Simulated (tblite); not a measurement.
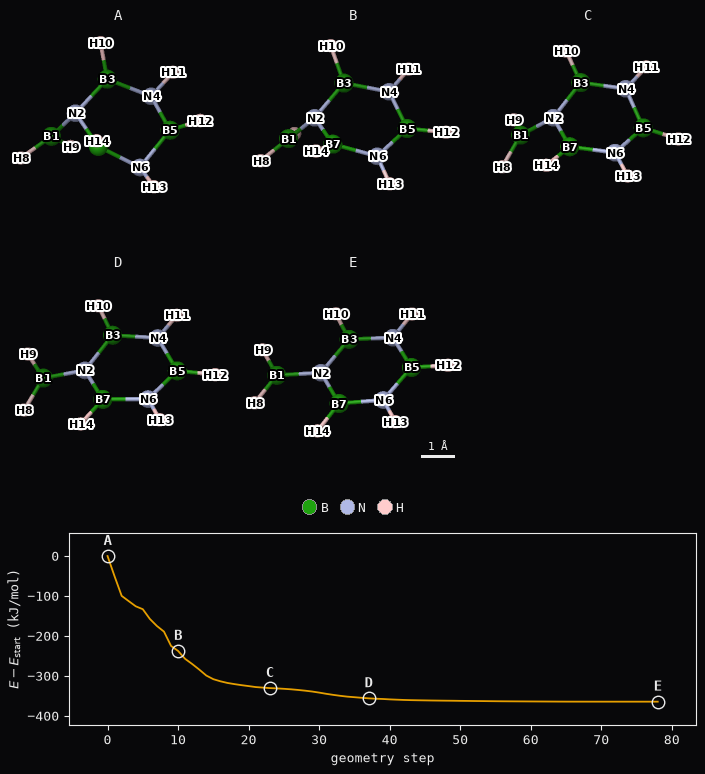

Frames of a relaxation of B$_{4}$N$_{3}$H$_{7}$, marked on the history of the run. The picture is a ball-and-stick view, seen at a tilt.

These are results of GFN2-xTB geometry optimisation, gas phase in tblite, not measurements. 

> What happens along the run?

After 78 geometry steps the energy has fallen by 364.2 kJ/mol. H9 moves most after the best rigid fit: 1.96 Å. Largest moves by element: H 1.96 Å, N 0.76 Å, B 0.62 Å. Near-neighbour distances that change, for instance: N6–B7 1.532 → 1.412 Å, B1–N2 1.526 → 1.418 Å, B3–N4 1.518 → 1.412 Å, N2–B3 1.529 → 1.445 Å. Bond angles that change, for instance: B5–N6–B7 106.4° → 123.5°, B1–N2–B7 109.5° → 120.7°, B1–N2–B3 111.6° → 120.7°. From step 0 to 10: H12 moves most (0.66 Å), energy −237.3 kJ/mol. From step 10 to 23: H9 moves most (0.67 Å), energy −93.0 kJ/mol. From step 23 to 37: H9 moves most (0.74 Å), energy −25.6 kJ/mol. From step 37 to 78: H atoms move most (0.43 Å), energy −8.34 kJ/mol.

Timing: the GFN2-xTB geometry optimisation behind this (14 atoms in its input) took 0.37 s of wall time on one thread of Arm Neoverse V1, with a peak memory of 0.18 GiB. The host was shared with other jobs.
